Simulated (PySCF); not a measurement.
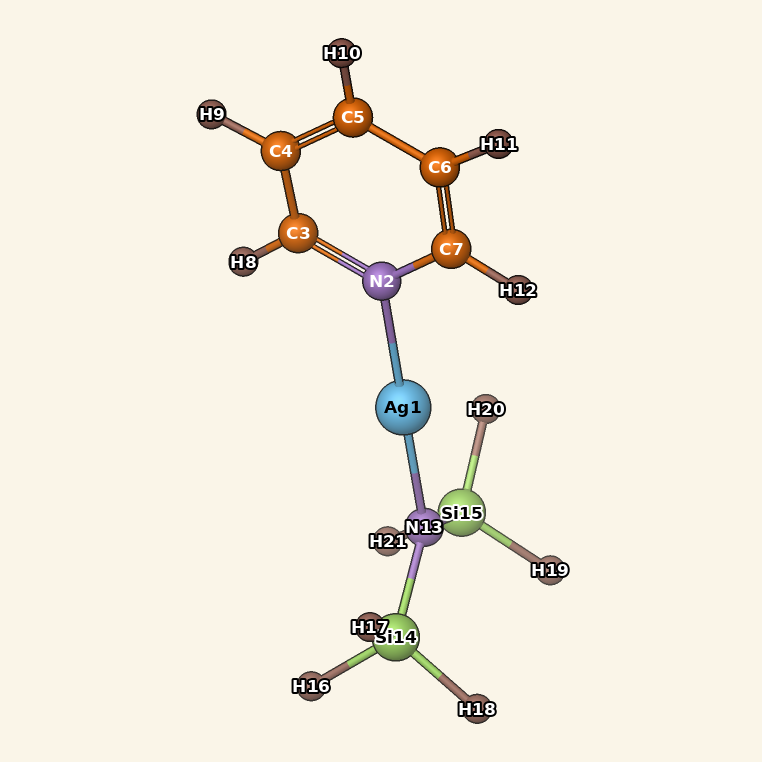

Si15 lies behind N13. The molecule seen a little off the N13–Si15 bond, N13 in front. Depth is shown by fading: the farther an atom, the more it takes the colour of the background. Charge 0, singlet. The geometry was computed by an optimisation with PBE0-D3(BJ)/def2-SVP. No frequency run is at hand to confirm it as a minimum.

Question: What is the torsion angle Ag1–N13–Si15–H19? The sign is positive where the front bond must turn clockwise to cover the back bond.

Answer: 127°, anticlinal.

Run time: the PBE0-D3(BJ)/def2-SVP geometry optimisation behind this (21 atoms in its input) took 8.1 min on one thread of Arm Neoverse V1, with a peak memory of 1.2 GiB. The host was shared with other jobs.
